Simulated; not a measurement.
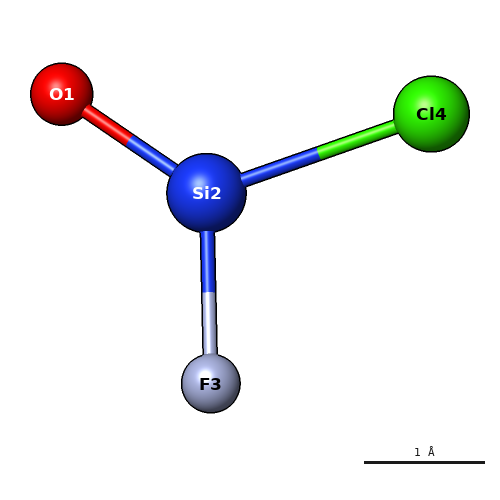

The atoms are numbered. The geometry was computed by an optimisation with PBE-D4/def2-SVP. No frequency run is at hand to confirm it as a minimum.

List the bonds and their lengths.

| bond | length (Å) |
| --- | --- |
| O1–Si2 | 1.537 |
| Si2–F3 | 1.615 |
| Si2–Cl4 | 2.034 |

Time and hardware: the run behind this (4 atoms in its input) took 4.6 s of wall time on 2 threads of Intel Xeon Platinum 8488C. The host was shared, so the time is rough. The program was a development build.
